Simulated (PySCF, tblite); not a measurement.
# C4H6O4: Lewis adducts, part 2 of 3

tblite 0.8.0 and PySCF 2.14.0. Atoms count from 0.

### 6 Relaxing the molecule with GFN2-xTB

This step treats C4H7O4−, `COC(=O)[C@@H]([O-])OC`.

What the job is given:

```
{"job": {"kind": "relax", "xc": "GFN2-xTB", "basis": "xTB"}, "charge": -1, "multiplicity": 1}
C     -2.938900    -0.314400    -0.239000
O     -1.614200    -0.195600    -0.679400
C     -0.688000    -0.054000     0.303100
O     -0.942900     0.030800     1.454400
C      0.702000     0.041700    -0.294400
O      0.930000    -0.024000    -1.489100
O      1.603300     0.215200     0.638900
C      2.966200     0.318000     0.232100
H     -3.259300     0.601800     0.285500
H     -3.556100    -0.455200    -1.138700
H     -3.088900    -1.166300     0.440500
H      3.542400     0.404700     1.140000
H      3.241800    -0.589300    -0.312500
H      3.099300     1.184700    -0.430300
H      0.665000    -1.015800    -0.077800
```

The log of the run:

```text
step      E/eV     max force
  0    -775.56396    7.689
  1    -776.63902    5.523
  2    -777.17650    2.107
  3    -777.41532    1.406
  4    -777.54829    0.922
  5    -777.60831    0.667
  6    -777.64907    0.523
  7    -777.67017    0.596
  8    -777.69336    0.472
  9    -777.70425    0.285
 10    -777.71094    0.288
 11    -777.71650    0.233
 12    -777.72051    0.212
 13    -777.72289    0.142
 14    -777.72460    0.102
 15    -777.72585    0.104
 16    -777.72704    0.114
 17    -777.72794    0.065
 18    -777.72861    0.070
 19    -777.72934    0.071
 20    -777.73028    0.111
 21    -777.73151    0.120
 22    -777.73312    0.114
 23    -777.73536    0.154
 24    -777.73848    0.164
 25    -777.74226    0.173
 26    -777.74595    0.157
 27    -777.74891    0.167
 28    -777.75088    0.157
 29    -777.75285    0.147
 30    -777.75512    0.145
 31    -777.75770    0.144
 32    -777.76055    0.140
 33    -777.76342    0.164
 34    -777.76484    0.194
 35    -777.76740    0.113
 36    -777.76842    0.076
 37    -777.76927    0.075
 38    -777.76969    0.068
 39    -777.77099    0.109
 40    -777.77213    0.121
 41    -777.77367    0.099
 42    -777.77537    0.095
 43    -777.77756    0.128
 44    -777.78014    0.158
 45    -777.78263    0.196
 46    -777.78308    0.297
 47    -777.78769    0.174
 48    -777.79021    0.154
 49    -777.79280    0.146
 50    -777.79463    0.119
 51    -777.79626    0.113
 52    -777.79808    0.110
 53    -777.80021    0.107
 54    -777.80215    0.088
 55    -777.80354    0.072
 56    -777.80439    0.057
 57    -777.80503    0.065
 58    -777.80568    0.053
 59    -777.80632    0.053
 60    -777.80686    0.053
 61    -777.80746    0.057
 62    -777.80830    0.066
 63    -777.80969    0.113
 64    -777.81221    0.183
 65    -777.81629    0.284
 66    -777.82265    0.361
 67    -777.83299    0.466
 68    -777.82683    0.598
 69    -777.85073    0.638
 70    -777.83542    0.736
 71    -777.86229    0.247
 72    -777.86676    0.649
 73    -777.87577    0.365
 74    -777.89271    0.186
 75    -777.90021    0.460
 76    -777.90991    0.211
 77    -777.91879    0.208
 78    -777.93317    0.296
 79    -777.93677    0.370
 80    -777.94298    0.249
 81    -777.94763    0.175
 82    -777.95058    0.124
 83    -777.95289    0.133
 84    -777.95462    0.141
 85    -777.95588    0.103
 86    -777.95661    0.049
 87    -777.95698    0.066
 88    -777.95729    0.053
 89    -777.95772    0.076
 90    -777.95847    0.091
 91    -777.95956    0.092
 92    -777.96089    0.106
 93    -777.96221    0.096
 94    -777.96342    0.079
 95    -777.96447    0.081
 96    -777.96537    0.074
 97    -777.96610    0.075
 98    -777.96670    0.090
 99    -777.96742    0.082
100    -777.96846    0.088
101    -777.96943    0.077
102    -777.97031    0.089
103    -777.97160    0.106
104    -777.97383    0.202
105    -777.97787    0.321
106    -777.98415    0.379
107    -777.99279    0.335
108    -777.99469    0.574
109    -777.99678    0.540
110    -778.00640    0.223
111    -778.01205    0.151
112    -778.01608    0.216
113    -778.01995    0.281
114    -778.02322    0.213
115    -778.02734    0.154
116    -778.03012    0.160
117    -778.03354    0.119
118    -778.03588    0.128
119    -778.03885    0.125
120    -778.04111    0.140
121    -778.04193    0.163
122    -778.04437    0.069
123    -778.04520    0.038
124    -778.04567    0.035
125    -778.04579    0.017
126    -778.04585    0.013
127    -778.04587    0.012
128    -778.04589    0.012
129    -778.04593    0.013
130    -778.04595    0.014
131    -778.04599    0.015
132    -778.04602    0.018
133    -778.04605    0.014
134    -778.04607    0.016
135    -778.04610    0.018
136    -778.04613    0.013
137    -778.04616    0.016
138    -778.04619    0.016
139    -778.04623    0.016
140    -778.04629    0.025
141    -778.04639    0.030
142    -778.04654    0.035
143    -778.04680    0.046
144    -778.04723    0.056
145    -778.04788    0.067
146    -778.04873    0.074
147    -778.04926    0.082
148    -778.04924    0.082
149    -778.04993    0.040
150    -778.05008    0.044
151    -778.05030    0.028
152    -778.05048    0.043
153    -778.05063    0.021
154    -778.05069    0.032
155    -778.05076    0.021
156    -778.05085    0.026
157    -778.05097    0.026
158    -778.05105    0.030
159    -778.05102    0.053
160    -778.05119    0.017
161    -778.05125    0.015
162    -778.05137    0.020
163    -778.05145    0.022
164    -778.05162    0.024
165    -778.05183    0.033
166    -778.05201    0.085
167    -778.05225    0.053
168    -778.05248    0.033
169    -778.05275    0.017
170    -778.05291    0.065
171    -778.05321    0.046
172    -778.05341    0.026
173    -778.05348    0.071
174    -778.05378    0.027
175    -778.05395    0.023
176    -778.05404    0.075
177    -778.05432    0.042
178    -778.05439    0.026
179    -778.05443    0.013
180    -778.05446    0.015
181    -778.05448    0.017
182    -778.05450    0.023
183    -778.05451    0.022
184    -778.05456    0.024
185    -778.05463    0.022
186    -778.05473    0.039
187    -778.05484    0.032
188    -778.05506    0.032
189    -778.05509    0.022
190    -778.05516    0.025
191    -778.05521    0.022
192    -778.05524    0.013
193    -778.05526    0.016
194    -778.05526    0.007
```

The steps of the relaxation: (not every step is listed)

```tsv
step	energy from step 0 (eV)	largest force (eV/Å)
0	0.0000	7.6887
1	-1.0751	5.5231
2	-1.6125	2.1073
3	-1.8514	1.4061
4	-1.9843	0.9219
5	-2.0444	0.6670
6	-2.0851	0.5233
7	-2.1062	0.5958
8	-2.1294	0.4723
26	-2.1820	0.1574
44	-2.2162	0.1576
62	-2.2443	0.0657
80	-2.3790	0.2488
98	-2.4027	0.0898
116	-2.4662	0.1603
134	-2.4821	0.0157
152	-2.4865	0.0430
170	-2.4890	0.0650
188	-2.4911	0.0322
189	-2.4911	0.0220
190	-2.4912	0.0247
191	-2.4913	0.0222
192	-2.4913	0.0127
193	-2.4913	0.0157
194	-2.4913	0.0067
```

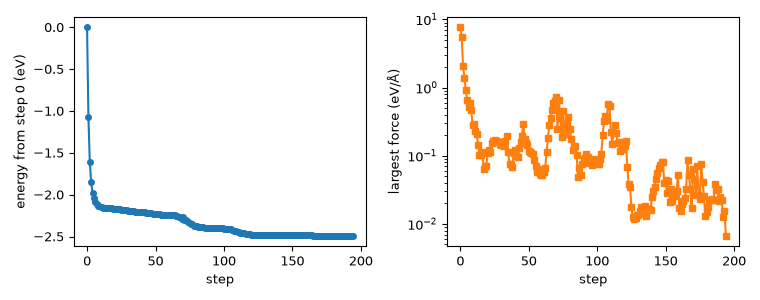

Energy and largest force along the relaxation.

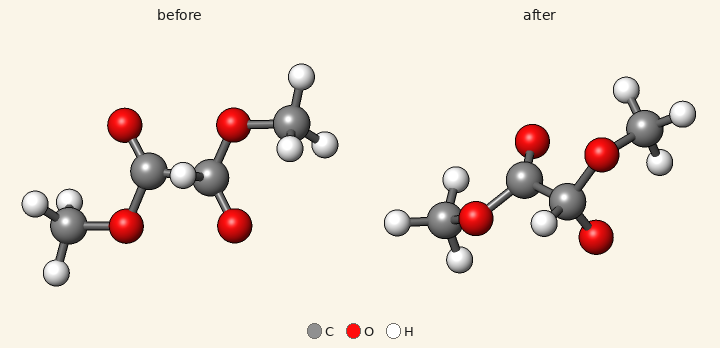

Before and after, at one scale.

Close pairs (by a distance rule), those that changed most:

```tsv
bond	before (Å)	after (Å)	change (Å)
C4–O6	1.309	1.451	+0.142
C4–O5	1.218	1.313	+0.095
C2–O3	1.182	1.220	+0.038
C4–H14	1.080	1.116	+0.036
O1–C2	1.358	1.382	+0.025
O6–C7	1.426	1.403	-0.023
C7–H11	1.079	1.097	+0.018
C2–C4	1.516	1.500	-0.016
```

The final coordinates are the input of the step that follows.

### 7 Infrared spectrum with GFN2-xTB

What the job is given:

```
{"job": {"kind": "ir", "xc": "GFN2-xTB", "basis": "xTB"}, "charge": -1, "multiplicity": 1}
C     -2.732509    -0.113810    -0.034040
O     -1.550194    -0.850023    -0.254319
C     -0.380431    -0.274059     0.204775
O     -0.408000     0.659866     0.989669
C      0.782003    -0.785081    -0.594082
O      0.652843     0.134789    -1.522349
O      2.041050    -0.844339     0.125440
C      2.571906     0.426338     0.394006
H     -2.559640     0.613635     0.765850
H     -3.019264     0.414900    -0.948594
H     -3.520715    -0.813890     0.252825
H      2.218096     0.808957     1.358842
H      3.663055     0.339230     0.407164
H      2.256842     1.112723    -0.399877
H      0.646839    -1.846727    -0.911984
```

The log of the run:

```text
mode    cm-1     km/mol
  1      56.7     15.59
  2      73.6     21.67
  3     101.1      7.11
  4     116.4     18.50
  5     147.6      3.16
  6     195.9     50.71
  7     253.9     15.26
  8     301.6     19.62
  9     339.3      1.80
 10     382.3     17.37
 11     586.8     50.05
 12     619.3      1.20
 13     718.5     61.63
 14     842.2    172.67
 15     875.7    300.96
 16    1028.0     62.27
 17    1046.7    276.18
 18    1068.1     30.77
 19    1126.1      2.32
 20    1137.4      2.05
 21    1146.0      7.30
 22    1153.7     13.72
 23    1242.0     45.23
 24    1258.1    223.82
 25    1303.9     54.26
 26    1366.4      4.26
 27    1378.4     11.22
 28    1460.8      4.05
 29    1468.1      4.77
 30    1479.5      3.48
 31    1487.1      2.06
 32    1713.1    425.22
 33    2641.0    292.80
 34    2893.4     74.70
 35    2919.5     21.60
 36    2924.8     46.30
 37    2924.9    119.65
 38    2936.2     36.84
 39    2957.7     69.60
ZPE 285.140  H(298)-E 312.548  G(298)-E 195.567 kJ/mol  S 392.36 J/(mol K)
```

The strongest bands and the atoms that carry them (share of the mass-weighted mode):

```tsv
cm⁻¹	km/mol	atoms
842	172.7	C4 68 %
876	301.0	C4 29 %, O3 18 %, C2 17 %, O1 17 %
1047	276.2	O1 27 %, C7 20 %, C0 19 %, O6 18 %
1258	223.8	C4 49 %, O5 35 %
1713	425.2	C2 64 %, O3 33 %
2641	292.8	H14 94 %
2893	74.7	H11 77 %
2925	119.7	H12 82 %, H11 12 %
```

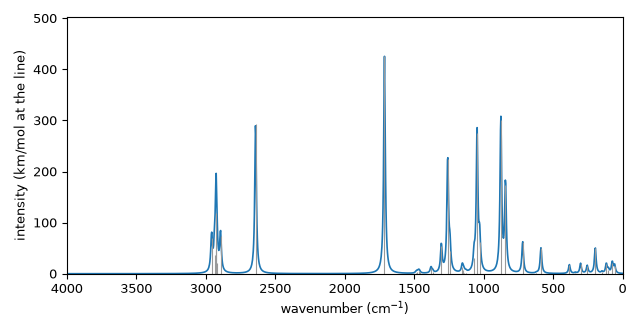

The infrared spectrum from these modes, unscaled. Lines are broadened to a width of 14 cm⁻¹ (Lorentzian).

### 8 Relaxing the molecule at PBE0-D3(BJ)/ma-def2-SVP

This step treats C4H7O4−, `COC(=O)[C@@H]([O-])OC`.

The job, as its differences from that of step 7:

```diff
@@ -1,2 +1,2 @@
-{"job": {"kind": "ir", "xc": "GFN2-xTB", "basis": "xTB"}, "charge": -1, "multiplicity": 1}
+{"job": {"xc": "PBE0", "basis": "ma-def2-SVP", "d3": "d3bj", "grid": 1, "kind": "geom"}, "charge": -1, "multiplicity": 1}
 C     -2.732509    -0.113810    -0.034040
```

The log of the run:

```text
step   0  E = -456.72369929  max force = 0.015210
step   1  E = -456.73081897  max force = 0.007046
step   2  E = -456.73191671  max force = 0.004398
step   3  E = -456.73205291  max force = 0.008354
step   4  E = -456.73261434  max force = 0.002553
step   5  E = -456.73312888  max force = 0.003754
step   6  E = -456.73341647  max force = 0.003047
step   7  E = -456.73351753  max force = 0.000840
step   8  E = -456.73352927  max force = 0.000609
step   9  E = -456.73353174  max force = 0.001031
step  10  E = -456.73344852  max force = 0.002229
step  11  E = -456.73351206  max force = 0.001241
step  12  E = -456.73351241  max force = 0.000903
step  13  E = -456.73352064  max force = 0.000391
step  14  E = -456.73352347  max force = 0.000710
step  15  E = -456.73352742  max force = 0.000555
step  16  E = -456.73353402  max force = 0.000147
optimisation converged
```

Run time: 4.3 min. Hardware: 1 thread of Intel Xeon Platinum 8124M at 3.00GHz, shared host; peak memory 0.71 GiB.

Step by step: (the energy doesn't fall at every step)

```tsv
step	energy from step 0 (eV)	largest force component (eV/Å)
0	0.0000	0.7821
1	-0.1937	0.3623
2	-0.2236	0.2262
3	-0.2273	0.4296
4	-0.2426	0.1313
5	-0.2566	0.1930
6	-0.2644	0.1567
7	-0.2672	0.0432
8	-0.2675	0.0313
9	-0.2676	0.0530
10	-0.2653	0.1146
11	-0.2670	0.0638
12	-0.2670	0.0464
13	-0.2673	0.0201
14	-0.2673	0.0365
15	-0.2674	0.0285
16	-0.2676	0.0076
```

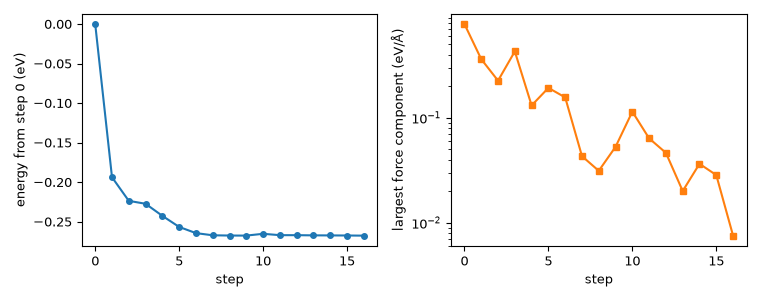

Energy and largest force along the relaxation.

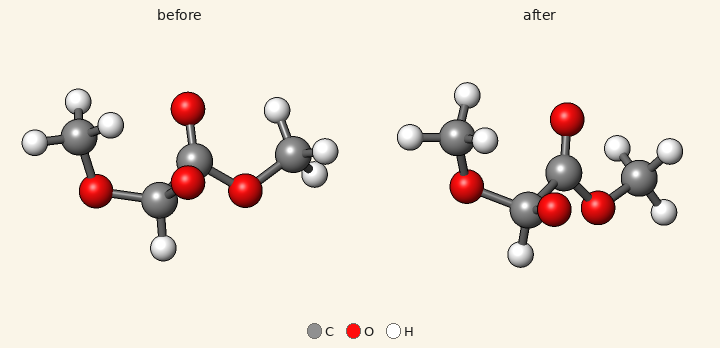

The geometry before (left) and after (right).

Distances of close pairs at the start and the end, largest changes first:

```tsv
bond	before (Å)	after (Å)	change (Å)
C2–C4	1.500	1.546	+0.046
C4–O6	1.451	1.486	+0.035
C4–O5	1.313	1.292	-0.021
O1–C2	1.382	1.363	-0.020
C7–H11	1.097	1.109	+0.013
C7–H12	1.095	1.106	+0.011
O6–C7	1.403	1.393	-0.010
C4–H14	1.116	1.126	+0.010
```

The next job starts from the end point, and lists it.

```tsv
at the end point	value
point group (found at 0.08 Å tolerance)	C1
rotational constants (GHz, main isotopes)	4.334, 1.296, 1.163
```

### 9 Single point (C₄H₇O₄−): wB97X-D3(BJ)/ma-def2-SVP

Geometry: PBE0-D3(BJ)/ma-def2-SVP.

What the job is given:

```
{"job": {"kind": "sp", "xc": "wB97X", "basis": "ma-def2-SVP", "d3": "d3bj", "grid": 2}, "charge": -1, "multiplicity": 1}
C     -2.651642    -0.710241     0.567061
O     -1.426077    -1.105108     0.006545
C     -0.424807    -0.182353     0.058743
O     -0.591585     0.867843     0.637421
C      0.788546    -0.623228    -0.791435
O      0.758933    -0.026377    -1.937440
O      1.989601    -0.383618     0.050522
C      2.485914     0.916308    -0.005720
H     -2.554788    -0.494832     1.644377
H     -3.040064     0.198241     0.077559
H     -3.352555    -1.543471     0.415550
H      2.006184     1.583387     0.739261
H      3.572170     0.885193     0.201006
H      2.321766     1.346600    -1.010724
H      0.784423    -1.749516    -0.798567
```

The log of the run:

```text
coarse grid: 13032 points
cycle   1  E = -456.9205355721  dE =  1.324e+00  |g| = 1.289e+00  |ddm| = 4.429e+00
cycle   2  E = -456.7511835243  dE =  1.694e-01  |g| = 1.673e+00  |ddm| = 6.246e+00
cycle   3  E = -457.2540860768  dE = -5.029e-01  |g| = 1.492e-01  |ddm| = 4.518e+00
cycle   4  E = -457.2572746829  dE = -3.189e-03  |g| = 8.344e-02  |ddm| = 2.640e-01
cycle   5  E = -457.2585777840  dE = -1.303e-03  |g| = 1.070e-02  |ddm| = 1.363e-01
cycle   6  E = -457.2586147141  dE = -3.693e-05  |g| = 4.419e-03  |ddm| = 3.795e-02
cycle   7  E = -457.2586208502  dE = -6.136e-06  |g| = 1.392e-03  |ddm| = 1.437e-02
final grid: 127272 points
cycle   8  E = -457.3543923027  dE = -3.131e-05  |g| = 9.633e-03  |ddm| = 6.154e-02
cycle   9  E = -457.3543894826  dE =  2.820e-06  |g| = 1.078e-02  |ddm| = 2.198e-02
cycle  10  E = -457.3544093971  dE = -1.991e-05  |g| = 4.896e-04  |ddm| = 1.273e-02
cycle  11  E = -457.3544094446  dE = -4.750e-08  |g| = 3.251e-04  |ddm| = 1.155e-03
cycle  12  E = -457.3544094679  dE = -2.333e-08  |g| = 1.027e-04  |ddm| = 7.642e-04
cycle  13  E = -457.3544094707  dE = -2.761e-09  |g| = 2.313e-05  |ddm| = 1.946e-04
converged SCF energy = -457.3544094707
```

It took 15 s on 1 thread of Intel Xeon Platinum 8124M at 3.00GHz, shared host; peak memory 0.91 GiB.

### 10 Single point (C4H7O4−): wB97X-D3(BJ)/ma-def2-SVP in dichloromethane

Geometry: PBE0-D3(BJ)/ma-def2-SVP.

The job, as its differences from that of step 9:

```diff
@@ -1,2 +1,2 @@
-{"job": {"kind": "sp", "xc": "wB97X", "basis": "ma-def2-SVP", "d3": "d3bj", "grid": 2}, "charge": -1, "multiplicity": 1}
+{"job": {"kind": "sp", "xc": "wB97X", "basis": "ma-def2-SVP", "d3": "d3bj", "grid": 2, "solvent": "dichloromethane"}, "charge": -1, "multiplicity": 1}
 C     -2.651642    -0.710241     0.567061
```

The log of the run:

```text
final grid: 127272 points
cycle   1  E = -457.4462375745  dE = -3.575e-03  |g| = 3.629e-02  |ddm| = 1.010e+00
cycle   2  E = -457.4465441851  dE = -3.066e-04  |g| = 3.258e-02  |ddm| = 2.281e-01
cycle   3  E = -457.4467561131  dE = -2.119e-04  |g| = 7.586e-03  |ddm| = 6.499e-02
cycle   4  E = -457.4467841677  dE = -2.805e-05  |g| = 3.353e-03  |ddm| = 5.525e-02
cycle   5  E = -457.4467888106  dE = -4.643e-06  |g| = 9.530e-04  |ddm| = 2.203e-02
cycle   6  E = -457.4467891699  dE = -3.593e-07  |g| = 3.906e-04  |ddm| = 5.610e-03
cycle   7  E = -457.4467892603  dE = -9.049e-08  |g| = 1.214e-04  |ddm| = 3.313e-03
cycle   8  E = -457.4467892764  dE = -1.601e-08  |g| = 4.493e-05  |ddm| = 1.364e-03
cycle   9  E = -457.4467892782  dE = -1.877e-09  |g| = 2.101e-05  |ddm| = 2.380e-04
converged SCF energy = -457.4467892782
```

It took 14 s on 1 thread of Intel Xeon Platinum 8124M at 3.00GHz, shared host; peak memory 1 GiB.

### 11 Single point (C₄H₆O₄): wB97X-D3(BJ)/ma-def2-SVP in dichloromethane

Geometry: PBE0-D3(BJ)/ma-def2-SVP.

What the job is given:

```
{"job": {"kind": "sp", "xc": "wB97X", "basis": "ma-def2-SVP", "d3": "d3bj", "grid": 2, "solvent": "dichloromethane"}, "charge": 0, "multiplicity": 1}
C     -2.955096    -0.308291    -0.233701
O     -1.603488    -0.204233    -0.656393
C     -0.705458    -0.046379     0.299914
O     -0.940398     0.016202     1.474993
C      0.705252     0.045582    -0.305708
O      0.941023    -0.022262    -1.480307
O      1.602866     0.209326     0.649955
C      2.954763     0.308976     0.227069
H     -3.268267     0.608676     0.286707
H     -3.546746    -0.452507    -1.144040
H     -3.081976    -1.162298     0.447387
H      3.550901     0.411429     1.140109
H      3.252988    -0.591635    -0.329116
H      3.091906     1.186659    -0.421399
```

The log of the run:

```text
final grid: 121896 points
cycle   1  E = -456.7468700172  dE = -1.020e-03  |g| = 2.881e-02  |ddm| = 7.195e-01
cycle   2  E = -456.7468907652  dE = -2.075e-05  |g| = 3.201e-02  |ddm| = 1.046e-01
cycle   3  E = -456.7470787090  dE = -1.879e-04  |g| = 4.676e-03  |ddm| = 6.673e-02
cycle   4  E = -456.7470871595  dE = -8.450e-06  |g| = 2.171e-03  |ddm| = 2.815e-02
cycle   5  E = -456.7470885272  dE = -1.368e-06  |g| = 6.133e-04  |ddm| = 4.542e-03
cycle   6  E = -456.7470886643  dE = -1.371e-07  |g| = 1.432e-04  |ddm| = 2.433e-03
cycle   7  E = -456.7470886793  dE = -1.495e-08  |g| = 5.664e-05  |ddm| = 1.597e-03
cycle   8  E = -456.7470886806  dE = -1.305e-09  |g| = 1.322e-05  |ddm| = 3.009e-04
converged SCF energy = -456.7470886806
```

Wall time 10 s (1 thread of Intel Xeon Platinum 8124M at 3.00GHz, shared host); peak memory 1 GiB.

[end of part 2 of 3]
